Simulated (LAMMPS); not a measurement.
Geometry relaxation of MoS₂

The run: geometry relaxation of MoS₂ (slab, 3 atoms in the cell). Method and program: classical potential MoS.rebomos (style rebomos) (LAMMPS 22 Jul 2025 update 4).

The geometry comes from this level: r2SCAN.

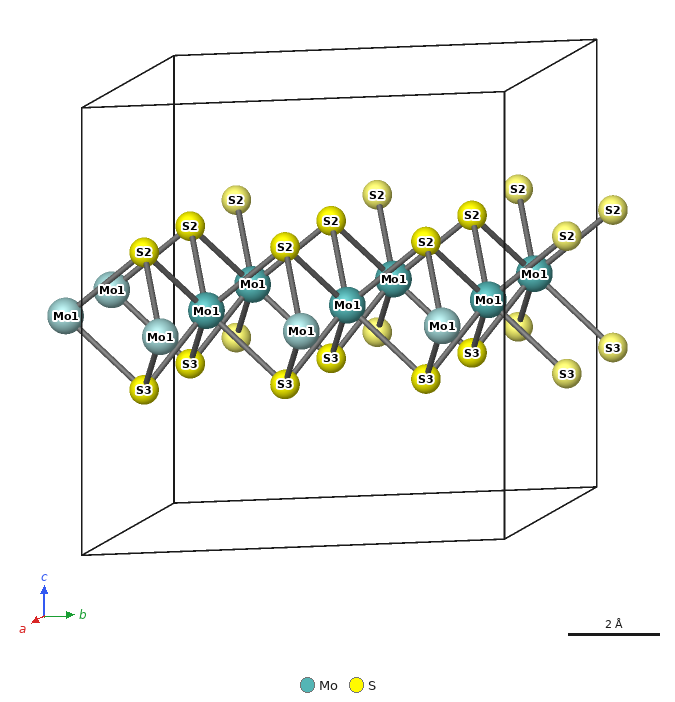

**Figure 1.** The input geometry (ball-and-stick view of the 2 × 3 repeat of the cell, with the vacuum cut short, seen slightly off an axis; neighbours outside the cell are drawn fainter; atoms are numbered from 1 in the order of the input).

Key numbers:

| quantity | value |
| --- | --- |
| outcome | converged |
| potential energy | −21.4870 eV |
| final volume | 265.64 Å³ |
| hardware | 1 thread of Arm Neoverse V1, 24 GiB of memory available, shared host |
| peak memory | 0.03 GiB |

Input file:
```
units metal
boundary p p p
atom_style atomic
read_data data.lmp
pair_style rebomos
pair_coeff * * MoS.rebomos Mo S
thermo_style custom step pe press pxx pyy pzz pyz pxz pxy vol fmax
thermo_modify format float %.8f
dump 1 all custom 10 dump.lmp id type x y z fx fy fz
dump_modify 1 sort id format float %.8f
thermo 10
fix 1 all box/relax x 0.0 y 0.0 xy 0.0 vmax 0.001
min_style cg
minimize 0.0 1.0e-6 400 4000
minimize 0.0 1.0e-6 400 4000
unfix 1
undump 1
write_dump all custom end.lmp id type x y z modify sort id format float %.8f
run 0
```

File data.lmp:
```
crystal

3 atoms
2 atom types

0.0 3.18387859 xlo xhi
0.0 2.75731974 ylo yhi
0.0 30.57251792 zlo zhi
-1.59193930 -0.00000000 0.00000000 xy xz yz

Masses

1 95.9500
2 32.0600

Atoms

1 1 -0.00000000 1.83821316 9.00000000
2 2 1.59193930 0.91910658 10.55244058
3 2 1.59193930 0.91910658 7.44755942
```

Launched with:
```bash
lmp -in in.lmp -log none -nocite
```

Log:
```
using 1 OpenMP thread(s) per MPI task
Reading data file ...
  triclinic box = (0 0 0) to (3.1838786 2.7573197 30.572518) with tilt (-1.5919393 -0 0)
WARNING: Triclinic box skew is large. LAMMPS will run inefficiently. (src/src/domain.cpp:221)
  1 by 1 by 1 MPI processor grid
  reading atoms ...
  3 atoms
  read_data CPU = 0.001 seconds
Neighbor list info ...
  max neighbors/atom: 2000, page size: 100000
  master list distance cutoff = 13.4
  ghost atom cutoff = 13.4
  binsize = 6.7, bins = 1 1 5
  1 neighbor lists, perpetual/occasional/extra = 1 0 0
  (1) pair rebomos, perpetual
      attributes: full, newton on, ghost
      pair build: full/bin/ghost
      stencil: full/ghost/bin/3d
      bin: standard
Setting up cg style minimization ...
  Unit style    : metal
  Current step  : 0
WARNING: Energy due to 6 extra global DOFs will be included in minimizer energies
 (src/src/min.cpp:222)
Per MPI rank memory allocation (min/avg/max) = 5.24 | 5.24 | 5.24 Mbytes
   Step         PotEng         Press           Pxx            Pyy            Pzz            Pyz            Pxz            Pxy           Volume          Fmax
         0  -21.38934083 11927.50679414 3814.91228161 3814.91253090 28152.69556990 -0.00000000 -0.00000000 0.00067250 268.39525696 1.51893602
        10  -21.48128591 1839.04849226 -336.55377437 -336.64885404 6190.34810520 0.00000000 -0.00000000 193.00676486 267.20106718 0.32182221
        20  -21.48697154 0.03286539 0.09510918 0.08618494 -0.08269795 0.00000000 0.00000000 -0.00588754 265.64448283 0.00001151
        26  -21.48697154 -0.00227543 -0.00156869 0.00016538 -0.00542298 0.00000000 -0.00000000 0.00157879 265.64457301 0.00000028
Loop time of 0.0028923 on 1 procs for 26 steps with 3 atoms

100.0% CPU use with 1 MPI tasks x 1 OpenMP threads

Minimization stats:
  Stopping criterion = force tolerance
  Energy initial, next-to-last, final =
     -21.3893408277477  -21.4869715432042  -21.4869715432043
  Force two-norm initial, final = 2.3304842 6.436883e-07
  Force max component initial, final = 1.518936 3.0382297e-07
  Final line search alpha, max atom move = 1 3.0382297e-07
  Iterations, force evaluations = 26 39

MPI task timing breakdown:
Section |  min time  |  avg time  |  max time  |%varavg| %total
---------------------------------------------------------------
Pair    | 0.0023279  | 0.0023279  | 0.0023279  |   0.0 | 80.49
Neigh   | 0          | 0          | 0          |   0.0 |  0.00
Comm    | 0.00011558 | 0.00011558 | 0.00011558 |   0.0 |  4.00
Output  | 7.2964e-05 | 7.2964e-05 | 7.2964e-05 |   0.0 |  2.52
Modify  | 0          | 0          | 0          |   0.0 |  0.00
Other   |            | 0.0003758  |            |       | 12.99

Nlocal:              3 ave           3 max           3 min
Histogram: 1 0 0 0 0 0 0 0 0 0
Nghost:            723 ave         723 max         723 min
Histogram: 1 0 0 0 0 0 0 0 0 0
Neighs:              0 ave           0 max           0 min
Histogram: 1 0 0 0 0 0 0 0 0 0
FullNghs:          578 ave         578 max         578 min
Histogram: 1 0 0 0 0 0 0 0 0 0

Total # of neighbors = 578
Ave neighs/atom = 192.66667
Neighbor list builds = 0
Dangerous builds = 0
Setting up cg style minimization ...
  Unit style    : metal
  Current step  : 26
WARNING: Energy due to 6 extra global DOFs will be included in minimizer energies
 (src/src/min.cpp:222)
Per MPI rank memory allocation (min/avg/max) = 6.49 | 6.49 | 6.49 Mbytes
   Step         PotEng         Press           Pxx            Pyy            Pzz            Pyz            Pxz            Pxy           Volume          Fmax
        26  -21.48697154 -0.00227543 -0.00156869 0.00016538 -0.00542298 0.00000000 0.00000000 0.00157879 265.64457301 0.00000028
        27  -21.48697154 0.00034478 0.00215099 0.00116250 -0.00227913 -0.00000000 -0.00000000 0.00024522 265.64457175 0.00000012
Loop time of 0.000262798 on 1 procs for 1 steps with 3 atoms

100.1% CPU use with 1 MPI tasks x 1 OpenMP threads

Minimization stats:
  Stopping criterion = force tolerance
  Energy initial, next-to-last, final =
     -21.4869715432043  -21.4869715432043  -21.4869715432043
  Force two-norm initial, final = 6.4240197e-07 4.449988e-07
  Force max component initial, final = 3.0226206e-07 3.5663885e-07
  Final line search alpha, max atom move = 1 3.5663885e-07
  Iterations, force evaluations = 1 2

MPI task timing breakdown:
Section |  min time  |  avg time  |  max time  |%varavg| %total
---------------------------------------------------------------
Pair    | 0.00018826 | 0.00018826 | 0.00018826 |   0.0 | 71.64
Neigh   | 0          | 0          | 0          |   0.0 |  0.00
Comm    | 8.477e-06  | 8.477e-06  | 8.477e-06  |   0.0 |  3.23
Output  | 0          | 0          | 0          |   0.0 |  0.00
Modify  | 0          | 0          | 0          |   0.0 |  0.00
Other   |            | 6.606e-05  |            |       | 25.14

Nlocal:              3 ave           3 max           3 min
Histogram: 1 0 0 0 0 0 0 0 0 0
Nghost:            723 ave         723 max         723 min
Histogram: 1 0 0 0 0 0 0 0 0 0
Neighs:              0 ave           0 max           0 min
Histogram: 1 0 0 0 0 0 0 0 0 0
FullNghs:          578 ave         578 max         578 min
Histogram: 1 0 0 0 0 0 0 0 0 0

Total # of neighbors = 578
Ave neighs/atom = 192.66667
Neighbor list builds = 0
Dangerous builds = 0
WARNING: No fixes with time integration, atoms won't move
Setting up Verlet run ...
  Unit style    : metal
  Current step  : 27
  Time step     : 0.001
Per MPI rank memory allocation (min/avg/max) = 4.115 | 4.115 | 4.115 Mbytes
   Step         PotEng         Press           Pxx            Pyy            Pzz            Pyz            Pxz            Pxy           Volume          Fmax
        27  -21.48697154 0.00034478 0.00215099 0.00116250 -0.00227913 -0.00000000 -0.00000000 0.00024522 265.64457175 0.00000012
Loop time of 1.223e-06 on 1 procs for 0 steps with 3 atoms

163.5% CPU use with 1 MPI tasks x 1 OpenMP threads

MPI task timing breakdown:
Section |  min time  |  avg time  |  max time  |%varavg| %total
---------------------------------------------------------------
Pair    | 0          | 0          | 0          |   0.0 |  0.00
Neigh   | 0          | 0          | 0          |   0.0 |  0.00
Comm    | 0          | 0          | 0          |   0.0 |  0.00
Output  | 0          | 0          | 0          |   0.0 |  0.00
Modify  | 0          | 0          | 0          |   0.0 |  0.00
Other   |            | 1.223e-06  |            |       |100.00

Nlocal:              3 ave           3 max           3 min
Histogram: 1 0 0 0 0 0 0 0 0 0
Nghost:            723 ave         723 max         723 min
Histogram: 1 0 0 0 0 0 0 0 0 0
Neighs:              0 ave           0 max           0 min
Histogram: 1 0 0 0 0 0 0 0 0 0
FullNghs:          578 ave         578 max         578 min
Histogram: 1 0 0 0 0 0 0 0 0 0

Total # of neighbors = 578
Ave neighs/atom = 192.66667
Neighbor list builds = 0
Dangerous builds = 0
```

Trajectory as extended XYZ (Å, eV, eV/Å), 5 frames, from step=0 to step=27:
```
3
Lattice="3.1839 0.0000 0.0000 -1.5919 2.7573 0.0000 0.0000 0.0000 30.5725" Properties=species:S:1:pos:R:3:forces:R:3 step=0 energy=-21.38934 pressure_GPa=1.19
Mo    0.0000    1.8382    9.0000    0.0000   0.0000   0.0000
S     1.5919    0.9191   10.5524    0.0000   0.0000   1.5189
S     1.5919    0.9191    7.4476    0.0000   0.0000  -1.5189
3
Lattice="3.1768 0.0000 0.0000 -1.5912 2.7512 0.0000 0.0000 0.0000 30.5725" Properties=species:S:1:pos:R:3:forces:R:3 step=10 energy=-21.48129 pressure_GPa=0.18
Mo    0.0019    1.8372    9.0000    0.0036   0.0000   0.0000
S     1.5909    0.9201   10.6040   -0.0018   0.0000   0.3218
S     1.5909    0.9201    7.3960   -0.0018   0.0000  -0.3218
3
Lattice="3.1675 0.0000 0.0000 -1.5838 2.7432 0.0000 0.0000 0.0000 30.5725" Properties=species:S:1:pos:R:3:forces:R:3 step=20 energy=-21.48697 pressure_GPa=0.00
Mo    0.0082    1.8359    9.0000    0.0000   0.0000   0.0000
S     1.5919    0.9215   10.6212    0.0000   0.0000   0.0000
S     1.5919    0.9215    7.3788    0.0000   0.0000   0.0000
3
Lattice="3.1675 0.0000 0.0000 -1.5838 2.7432 0.0000 0.0000 0.0000 30.5725" Properties=species:S:1:pos:R:3:forces:R:3 step=26 energy=-21.48697 pressure_GPa=-0.00
Mo    0.0082    1.8359    9.0000    0.0000   0.0000   0.0000
S     1.5919    0.9215   10.6212    0.0000   0.0000   0.0000
S     1.5919    0.9215    7.3788    0.0000   0.0000   0.0000
3
Lattice="3.1675 0.0000 0.0000 -1.5838 2.7432 0.0000 0.0000 0.0000 30.5725" Properties=species:S:1:pos:R:3:forces:R:3 step=27 energy=-21.48697 pressure_GPa=0.00
Mo    0.0082    1.8359    9.0000    0.0000   0.0000   0.0000
S     1.5919    0.9215   10.6212    0.0000   0.0000   0.0000
S     1.5919    0.9215    7.3788    0.0000   0.0000   0.0000
```

The LAMMPS run behind this (3 atoms in its input) took 0.13 s (wall time) on one thread of Arm Neoverse V1. The machine was shared with other jobs, which can slow a run.
